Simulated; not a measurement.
**SbPd2: one candidate structure**

Aim: relax SbPd2 from this start, cadmium chloride type (R-3m, No. 166), and see where it ends.

Method: DFT PBE, scalar-relativistic, plane waves, PAW.

## 1. The structure to begin with

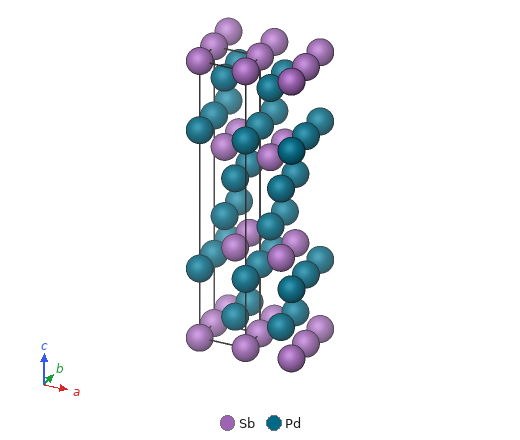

Start, viewed slightly off an axis; antimony purple, palladium blue. 2×2×1 cells are drawn. Atoms on the faces are drawn again on the opposite ones. The cell drawn here is the conventional one.

Coordinates:

```
Sb Pd
1.0
     1.72578    0.99638    5.21229
    -1.72578    0.99638    5.21229
     0.00000   -1.99276    5.21229
Sb Pd
1 2
Direct
  0.00000 0.00000 0.00000
  0.75000 0.75000 0.75000
  0.25000 0.25000 0.25000
```

## 2. Quick check of gap, pressure and forces

Contents of input.yaml:

```yaml
crystal:
  lattice:
    - [1.7257778838, 0.9963783258, 5.2122906852]
    - [-1.7257778838, 0.9963783258, 5.2122906852]
    - [0.0, -1.9927566515, 5.2122906852]
  atoms:
    - { symbol: Sb, position: [0.0, 0.0, 0.0] }
    - { symbol: Pd, position: [0.75, 0.75, 0.75] }
    - { symbol: Pd, position: [0.25, 0.25, 0.25] }
basis:
  ecutwfc: 420
kpoints:
  mp_grid: { grid: [6, 6, 6] }
hamiltonian:
  xc: pbe
scf:
  occupations: { method: gaussian, width: 0.1 }
  lower_state_search: "off"
output:
  forces: true
  stress: true
  eigenvalues: true
```

Launch:

```
$ dft run input.yaml --threads 1 --pin off --max-ram 2560MiB --backend cpu --events-out ev --progress --plain --runs-dir out
```

What it wrote, shortened:

```text
Warning: RAYON_NUM_THREADS=1 ignored (pool sized by the plan → 1); use --threads N
[...]
Pseudopotentials: kind: paw
Pseudopotential: Sb, paw, valence charge 15, recommended cutoff 420 eV (normal), Sb.paw
Pseudopotential: Pd, paw, valence charge 18, recommended cutoff 420 eV (normal), Pd.paw
Functional definition: PBE
[...]
Crystal: 3 atoms, lattice volume = 53.776 Å³
Basis set: ecut = 420 eV, 1037 PW (Γ), FFT grids on a1−a3, a2−a3, a3, exchange–correlation on 48×48×80 points (8 copies of the dense FFT grid, shifted against one another)
Bands: 31, of which v1, the nominal top of the filled ones, is band 26 counted from 1 (25 counted from 0)
Symmetry: 12 space group operations
[...]
SCF iter   7: F=-20428.273646 eV  HF=-20428.273646 eV  |F-HF|=2.31e-8  |Δ(HF+E_count)|=   2.65e-8  Δρ=8.59e-6  dr2=4.54e-8  ethr=1.96e-10  ⟨swp⟩=7.9  Hψ=3902  notcnv=0
[...]
SCF converged after 7 iterations
Free energy (F): -20428.273646 eV
[...]
E sigma→0 (E₀):  -20428.269707 eV
Entropy (-TS):   -0.007878 eV (-2.626 meV/atom)
Fermi energy:    17.395205 eV
[...]
--- Forces (eV/Å), atoms counted from 1 ---
  atom   1  Sb    -0.00000000     0.00000000     0.00000000
  atom   2  Pd     0.00000000     0.00000000     5.62151864
  atom   3  Pd    -0.00000000    -0.00000000    -5.62151864
[...]
--- Stress (GPa, compression-positive) ---
       45.183260      -0.000000      -0.000000
       -0.000000      45.183260      -0.000000
       -0.000000      -0.000000      35.506186
  P = ⅓ Tr σ = 41.9576 GPa (419.576 kbar)
--- Band table (eV; the first three rows and the last of 32) ---
[...]
```

Run time: 3 s. Hardware: 1 thread of Intel Xeon Platinum 8488C (Sapphire Rapids), shared host; peak memory 0.38 GiB.

From the probe: pressure 42.0 GPa, largest force 5.62 eV/Å, gap on this mesh none (metal). With stress or forces this large, a rough relaxation on a coarse mesh goes ahead of the careful one.

(Part 1 of 3 ends here.)
